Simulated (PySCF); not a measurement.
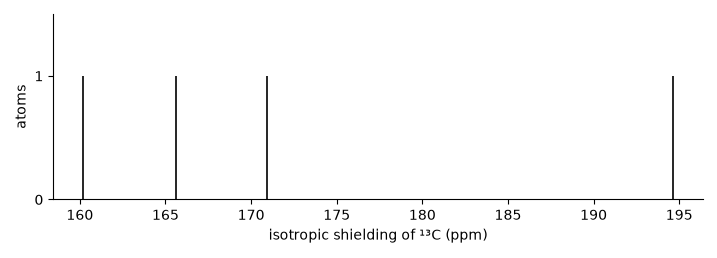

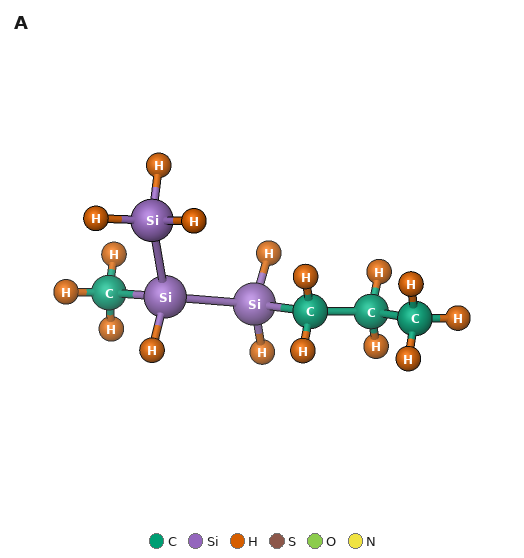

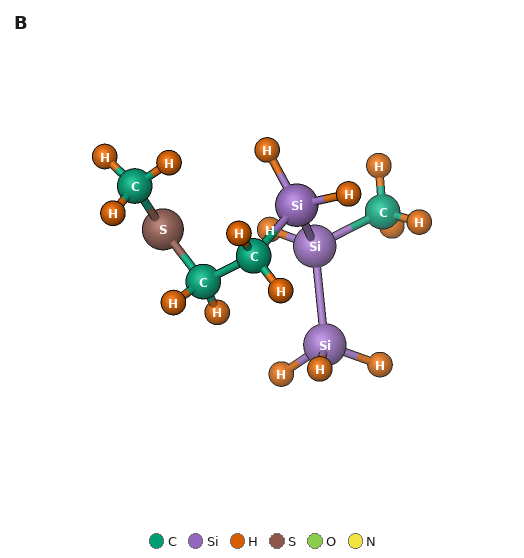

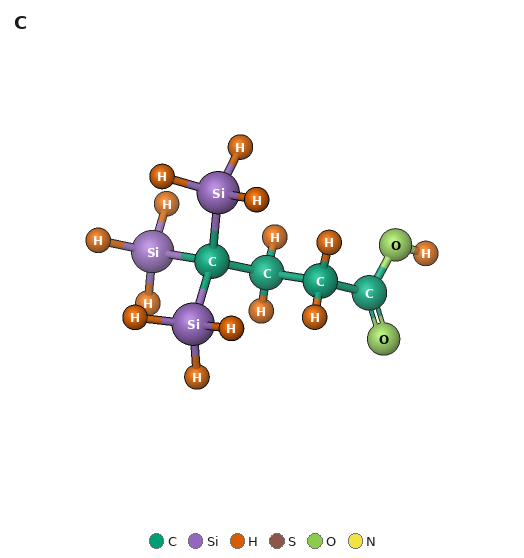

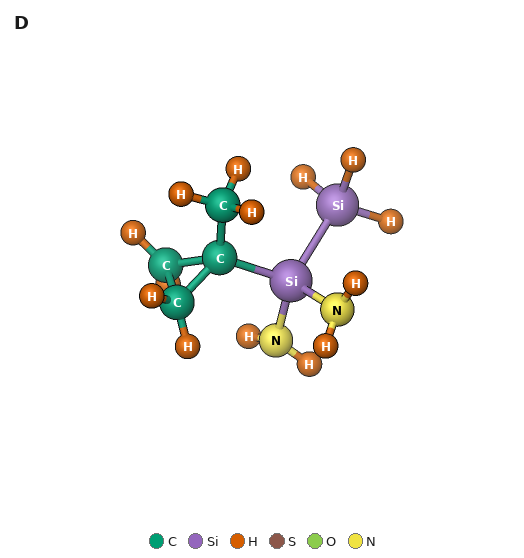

The sticks are computed shieldings of one of the molecules, for one fixed geometry (GFN2-xTB) with near-equal lines merged to their mean. Low shielding means a high chemical shift. Method: GIAO PBE0/pcSseg-1 NMR shielding, non-relativistic, gas phase (PySCF 2.14.0).

### Match the spectrum to a structure.

A, `CCC[SiH2][Si@H](C)[SiH3]`. Its 4 C atoms give lines at 160.2, 165.6, 170.9, 194.7 ppm.

The geometry is semi-empirical. Around Si such bond lengths and angles can be off by a tenth of an ångström or more and by several degrees, and values that hang on the shape move with them.

Timing: 4 timed runs behind this (PBE0/pcSseg-1 NMR shielding; inputs of 22 to 24 atoms) took 78 s to 1.8 min of wall time each, on one thread of Arm Neoverse N1. The hosts were shared with other jobs.
